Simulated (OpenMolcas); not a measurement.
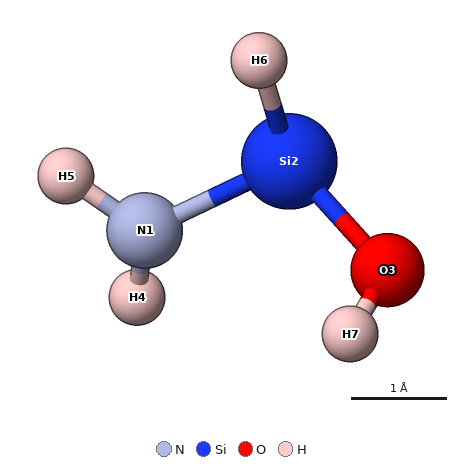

Figure 1. The structure as given in the input (ball-and-stick view, seen at a tilt; atoms are numbered from 1 in the order of the input). Bond lengths as drawn: H–N 1.01 Å, H–O 0.96 Å, H–Si 1.50 Å, N–Si 1.72 Å and O–Si 1.65 Å.

Run report: SiNH₄O, excited-state calculation (part 1 of 4)

The run: excited-state calculation of SiNH₄O, multiplicity 2. Method and program: CASPT2/ANO-XS-VDZ, DKH2 (OpenMolcas 26.06).

The geometry comes from this level: PBE0-D4/def2-TZVP.

Output
```
--- Start Module: gateway ---

                                              &GATEWAY

                       available to each process: 1.9 GB of memory, 1 thread

++    Symmetry information:
      ---------------------

                    Character Table for C1

                             E
                    a        1  x, y, xy, Rz, z, xz, Ry, yz, Rx, I
--

++    Basis set information:
      ----------------------

      Basis set label: N.ANO-XS...3S2P.

      Electronic valence basis set:
      ------------------
      Associated Effective Charge   7.000000 au
      Associated Actual Charge      7.000000 au
      Nuclear Model: Finite nucleus - Gaussian distribution
        Gaussian exponent, Xi/bohr**(-2):  6.28656E+08

      Shell  nPrim  nBasis  Cartesian Spherical Contaminant
         s       8       3        X
         p       4       2        X

      Basis set label: SI.ANO-XS...4S3P.

      Electronic valence basis set:
      ------------------
      Associated Effective Charge  14.000000 au
      Associated Actual Charge     14.000000 au
      Nuclear Model: Finite nucleus - Gaussian distribution
        Gaussian exponent, Xi/bohr**(-2):  4.34677E+08

      Shell  nPrim  nBasis  Cartesian Spherical Contaminant
         s      11       4        X
         p       7       3        X

      Basis set label: O.ANO-XS...3S2P.

      Electronic valence basis set:
      ------------------
      Associated Effective Charge   8.000000 au
      Associated Actual Charge      8.000000 au
      Nuclear Model: Finite nucleus - Gaussian distribution
        Gaussian exponent, Xi/bohr**(-2):  5.86314E+08

      Shell  nPrim  nBasis  Cartesian Spherical Contaminant
         s       8       3        X
         p       4       2        X

      Basis set label: H.ANO-XS...2S.

      Electronic valence basis set:
      ------------------
      Associated Effective Charge   1.000000 au
      Associated Actual Charge      1.000000 au
      Nuclear Model: Finite nucleus - Gaussian distribution
        Gaussian exponent, Xi/bohr**(-2):  2.12482E+09

      Shell  nPrim  nBasis  Cartesian Spherical Contaminant
         s       4       2        X
--

++    Molecular structure info:
      -------------------------

                    ************************************************
                    **** Cartesian Coordinates / bohr, angstrom ****
                    ************************************************

     Center  Label                x              y              z                     x              y              z
        1      N1              -1.313171       1.036137      -1.086970             -0.694900       0.548300      -0.575200
        2      SI2              0.553879       0.300466       1.476443              0.293100       0.159000       0.781300
        3      O3               3.066837      -1.270652       0.510793              1.622900      -0.672400       0.270300
        4      H4              -0.672554       2.207389      -2.446817             -0.355900       1.168100      -1.294800
        5      H5              -3.185700       1.272164      -0.818062             -1.685800       0.673200      -0.432900
        6      H6              -1.132135      -1.250810       3.145827             -0.599100      -0.661900       1.664700
        7      H7               2.798495      -2.423385      -0.867384              1.480900      -1.282400      -0.459000

                    ***************************************
                    *    InterNuclear Distances / bohr    *
                    ***************************************

               1 N1            2 SI2           3 O3            4 H4            5 H5            6 H6
    1 N1       0.000000
    2 SI2      3.255484        0.000000
    3 O3       5.201787        3.117026        0.000000
    4 H4       1.905625        4.531276        5.901463        0.000000
    5 H5       1.906407        4.493707        6.879388        3.137419        0.000000
    6 H6       4.814507        2.834774        4.957334        6.591512        5.127860        0.000000
    7 H7       5.377946        4.236885        1.816638        5.998905        7.033499        5.738524

               7 H7
    7 H7       0.000000

                    *******************************************
                    *    InterNuclear Distances / angstrom    *
                    *******************************************

               1 N1            2 SI2           3 O3            4 H4            5 H5            6 H6
    1 N1       0.000000
    2 SI2      1.722728        0.000000
    3 O3       2.752667        1.649459        0.000000
    4 H4       1.008413        2.397848        3.122920        0.000000
    5 H5       1.008827        2.377967        3.640416        1.660250        0.000000
    6 H6       2.547727        1.500098        2.623308        3.488078        2.713547        0.000000
    7 H7       2.845887        2.242063        0.961323        3.174484        3.721967        3.036696

               7 H7
    7 H7       0.000000

                    **************************************
                    *    Valence Bond Angles / degree    *
                    **************************************
                          Atom centers                 Phi
                      4 H4       1 N1       5 H5       110.78
--

            Nuclear Potential Energy            111.03366884 au

--- Stop Module: gateway /rc=_RC_ALL_IS_WELL_ ---

--- Start Module: seward ---

                                              &SEWARD

                       available to each process: 1.9 GB of memory, 1 thread

               SEWARD will generate:
                  Multipole Moment integrals up to order  2
                  Kinetic Energy integrals
                  Nuclear Attraction integrals (finite nuclei - Gaussian type)
                  One-Electron Hamiltonian integrals
                  Velocity integrals
                  Relativistic Douglas-Kroll-Hess integrals:
                    - Parametrization         : EXP
                    - DKH order of Hamiltonian: 2
                    - DKH order of Properties : 0
                         - multipole moment operators
                         - electric potential operators
                         - contact operators
                  Orbital angular momentum around (  0.7088   0.0386   0.5364 )
                  Velocity quadrupole around (  0.7088   0.0386   0.5364 )
                  Two-Electron Repulsion integrals

                   Integrals are discarded if absolute value <: 1.00E-14
                   Integral cutoff threshold is set to       <: 1.00E-16

            Nuclear Potential Energy            111.03366884 au

      Basis set specifications :
      Symmetry species         a
      Basis functions           39

--- Stop Module: seward /rc=_RC_ALL_IS_WELL_ ---
--- Module seward spent 1 second ---

--- Start Module: rasscf ---

                                              &RASSCF

                       available to each process: 1.9 GB of memory, 1 thread

      Header of the ONEINT file:
      --------------------------

      OrdInt status: non-squared

      Cartesian coordinates in angstrom:
      -----------------------------------------------------
      No.  Label        X            Y            Z
      -----------------------------------------------------
       1   N1        -0.69490000   0.54830000  -0.57520000
       2   SI2        0.29310000   0.15900000   0.78130000
       3   O3         1.62290000  -0.67240000   0.27030000
       4   H4        -0.35590000   1.16810000  -1.29480000
       5   H5        -1.68580000   0.67320000  -0.43290000
       6   H6        -0.59910000  -0.66190000   1.66470000
       7   H7         1.48090000  -1.28240000  -0.45900000
      -----------------------------------------------------
      Nuclear repulsion energy =  111.03366884

++    Wave function specifications:
      -----------------------------

      Number of closed shell electrons          26
      Number of electrons in active shells       7
      Max number of holes in RAS1 space          0
      Max nr of electrons in RAS3 space          0
      Number of inactive orbitals               13
      Number of active orbitals                  6
      Number of secondary orbitals              20
      Spin quantum number                      0.5
      State symmetry                             1
--

++    Orbital specifications:
      -----------------------

      Symmetry species                           1
                                                 a
      Frozen orbitals                            0
      Inactive orbitals                         13
      Active orbitals                            6
      RAS1 orbitals                              0
      RAS2 orbitals                              6
      RAS3 orbitals                              0
      Secondary orbitals                        20
      Deleted orbitals                           0
      Number of basis functions                 39
--

++    CI expansion specifications:
      ----------------------------

      Number of CSFs                           210
      Number of determinants                   300
      Number of root(s) required                 3
      Root chosen for geometry opt.              3
      CI roots used                              1     2     3
      weights                                0.333 0.333 0.333
      highest root included in the CI            3
      max. size of the explicit Hamiltonian    200
--

++    Optimization specifications:
      ----------------------------

      RASSCF algorithm: Conventional
      Maximum number of macro iterations       200
      Maximum number of SX iterations          100
      Threshold for RASSCF energy            1.000E-08
      Threshold for max MO rotation          1.000E-01
      Threshold for max BLB element          1.000E-04
      Level shift parameter                  5.000E-01
      Make Quasi-Newton update
--

      The MO-coefficients are taken from the file:
      step2.RasOrb
      Title: RASSCF average (pseudo-natural) orbitals

      Total molecular charge    0.00

      ************************************************************************************************************************
      *                                            Wave function control section                                             *
      ************************************************************************************************************************

                                         RASSCF iterations: Energy and convergence statistics
                                         ----------------------------------------------------

          iter iter root      energy       change     param      element    value   shift minimum  type update hh:mm:ss
 Nr of preliminary CI iterations:   2
        1   1    4    0  -421.04219256    0.00E+00  -4.41E-05   17  24 1  2.00E-05   0.31   0.00    SX    NO    0:00:00
        2   1    4    0  -421.04219256   -2.46E-09  -2.19E-05   17  24 1  1.14E-05   0.31   0.00    SX    NO    0:00:00
        3   1    4    0  -421.04219256   -6.87E-10  -1.15E-05   17  24 1  6.65E-06   0.31   0.00    SX    NO    0:00:00
        4   4    4    0  -421.04219299   -4.31E-07* -2.63E-05   16  24 1 -8.51E-06   0.31   0.00    SX    NO    0:00:00
        5   1    4    0  -421.04219299   -7.87E-10  -1.83E-05   16  24 1 -4.84E-06   0.31   1.64    QN   YES    0:00:00
      Convergence after  5 iterations
        6   1    4    0  -421.04219299   -2.32E-10  -1.83E-05   17  24 1 -1.20E-06   0.31   1.64    QN   YES    0:00:00

      ************************************************************************************************************************
                                                      Wave function printout:
                       occupation of active orbitals, and spin coupling of open shells (u,d: Spin up or down)
      ************************************************************************************************************************

      Note: transformation to natural orbitals
      has been made, which may change the order of the CSFs.

      printout of CI-coefficients larger than  0.05 for root  1
      energy=    -421.196166
      conf/sym  111111     Coeff  Weight
             1  222u00  -0.67850 0.46037
             4  22u200   0.61832 0.38232
            13  2u2200  -0.36216 0.13116

      printout of CI-coefficients larger than  0.05 for root  2
      energy=    -420.993237
      conf/sym  111111     Coeff  Weight
             1  222u00   0.71215 0.50716
             2  2220u0  -0.08114 0.00658
             3  22200u  -0.08943 0.00800
             4  22u200   0.57077 0.32578
            13  2u2200  -0.35738 0.12772
            15  2u2ud0   0.06397 0.00409
            23  u22du0  -0.06038 0.00365

      printout of CI-coefficients larger than  0.05 for root  3
      energy=    -420.937176
      conf/sym  111111     Coeff  Weight
             4  22u200  -0.50940 0.25949
            13  2u2200  -0.84398 0.71230

      Natural orbitals and occupation numbers for root  1
      sym 1:   1.981098   1.999774   1.002686   1.979698   0.020039   0.016704

      Natural orbitals and occupation numbers for root  2
      sym 1:   1.999051   1.984520   1.974806   1.006607   0.023253   0.011762

      Natural orbitals and occupation numbers for root  3
      sym 1:   1.976917   1.004413   1.998541   1.980970   0.020895   0.018264

      ************************************************************************************************************************
      *                                                    Final results                                                     *
      ************************************************************************************************************************

++    Final optimization conditions:
      ------------------------------

      Average CI energy                            -421.04219299
      RASSCF energy for state  3                   -420.93717577
      Super-CI energy                                -0.00000000
      RASSCF energy change                            0.00000000
      Max change in MO coefficients               5.140E-05
      Max non-diagonal density matrix element    -1.834E-05
      Maximum BLB matrix element                 -1.199E-06
      (orbital pair  17,  24 in symmetry   1)
      Norm of electronic gradient            1.597E-01
--

      Final state energy(ies):
      ------------------------

::    RASSCF root number  1 Total energy:   -421.19616597
::    RASSCF root number  2 Total energy:   -420.99323724
::    RASSCF root number  3 Total energy:   -420.93717577

++    Molecular orbitals:
      -------------------

      Pseudonatural active orbitals and approximate occupation numbers

      MOLECULAR ORBITALS FOR SYMMETRY SPECIES 1: a

      INDEX  ENERGY  OCCUPATION COEFFICIENTS ...
          1  -68.9559    2.0000
                10 SI2    1s     ( 1.0000)
          2  -20.5757    2.0000
                23 O3     1s     ( 0.9997)
          3  -15.6162    2.0000
                 1 N1     1s     ( 0.9995)
          4   -6.1710    2.0000
                11 SI2    2s     ( 0.9996)
          5   -4.2473    2.0000
                14 SI2    2px    ( 0.9003)  17 SI2    2py    (-0.4298)
          6   -4.2466    2.0000
                14 SI2    2px    ( 0.2456)  17 SI2    2py    ( 0.3740)  20 SI2    2pz    (-0.8941)
          7   -4.2437    2.0000
                14 SI2    2px    ( 0.3590)  17 SI2    2py    ( 0.8217)  20 SI2    2pz    ( 0.4424)
          8   -1.3566    2.0000
                24 O3     2s     (-0.8817)  26 O3     2px    ( 0.1271)  38 H7     1s     (-0.1390)
          9   -1.1079    2.0000
                 2 N1     2s     (-0.7043)   4 N1     2px    ( 0.1755)   6 N1     2py    (-0.1691)   8 N1     2pz    ( 0.1743)
                32 H4     1s     (-0.2048)  34 H5     1s     (-0.2073)
         10   -0.7275    2.0000
                12 SI2    3s     ( 0.2849)  26 O3     2px    (-0.2709)  28 O3     2py    ( 0.4161)  30 O3     2pz    ( 0.4646)
                38 H7     1s     (-0.3337)
         11   -0.7213    2.0000
                 4 N1     2px    ( 0.5369)   6 N1     2py    ( 0.1942)   8 N1     2pz    (-0.3328)  30 O3     2pz    (-0.1103)
                32 H4     1s     ( 0.3017)  34 H5     1s     (-0.3015)
         12   -0.5886    2.0000
                12 SI2    3s     (-0.2625)  15 SI2    3px    ( 0.1133)  18 SI2    3py    ( 0.1624)  24 O3     2s     ( 0.3259)
                26 O3     2px    ( 0.6687)  28 O3     2py    ( 0.3854)  36 H6     1s     (-0.1677)  38 H7     1s     (-0.1374)

         13   -0.5317    2.0000
                12 SI2    3s     ( 0.1352)  21 SI2    3pz    ( 0.1816)  26 O3     2px    ( 0.4430)  28 O3     2py    (-0.4962)
                30 O3     2pz    ( 0.4783)  36 H6     1s     ( 0.2957)
         14   -0.7408    1.9829
                 2 N1     2s     ( 0.4098)   4 N1     2px    ( 0.3386)   6 N1     2py    (-0.2155)   8 N1     2pz    ( 0.4022)
                12 SI2    3s     ( 0.2752)  15 SI2    3px    (-0.1036)  26 O3     2px    ( 0.2660)  28 O3     2py    ( 0.1288)
                30 O3     2pz    (-0.2211)  36 H6     1s     ( 0.1317)
         15   -0.4090    1.6599
                 2 N1     2s     (-0.3454)   4 N1     2px    (-0.2202)   6 N1     2py    ( 0.3968)   8 N1     2pz    (-0.1643)
                12 SI2    3s     ( 0.4955)  18 SI2    3py    ( 0.3010)  21 SI2    3pz    ( 0.2483)  24 O3     2s     (-0.1305)
                28 O3     2py    ( 0.2116)  30 O3     2pz    (-0.3700)  36 H6     1s     ( 0.2597)  38 H7     1s     ( 0.1124)
```

Run time: the OpenMolcas run behind this (7 atoms in its input) needed 4.8 s on one thread of AMD EPYC 7R43 (Zen 3). Launch command: `pymolcas step12.inp > step12.log`. The host was shared with other jobs, which can slow a run.
